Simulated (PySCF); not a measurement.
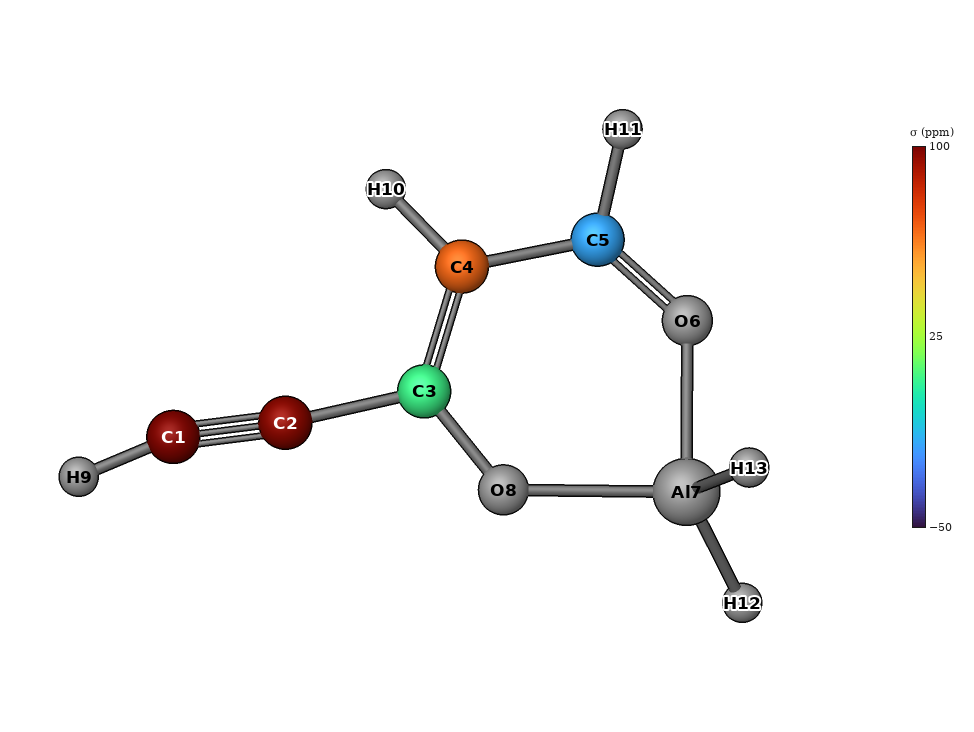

Atoms are coloured by their isotropic NMR shieldings (C only, the others grey). Geometry: a frame of a GFN2-xTB molecular-dynamics simulation, not a minimum. Properties computed with GIAO PBE0/pcSseg-1 NMR shielding, non-relativistic, gas phase (PySCF 2.14.0).

List the isotropic NMR shieldings of the C atoms.

```json
{"atom": "C1", "σ (ppm)": "97.7"}
{"atom": "C2", "σ (ppm)": "96.0"}
{"atom": "C3", "σ (ppm)": "9.2"}
{"atom": "C4", "σ (ppm)": "66.7"}
{"atom": "C5", "σ (ppm)": "−16.9"}
```

Timing: the PBE0/pcSseg-1 NMR shielding run behind this (13 atoms in its input) needed 56 s of wall time on one thread (processor not recorded).
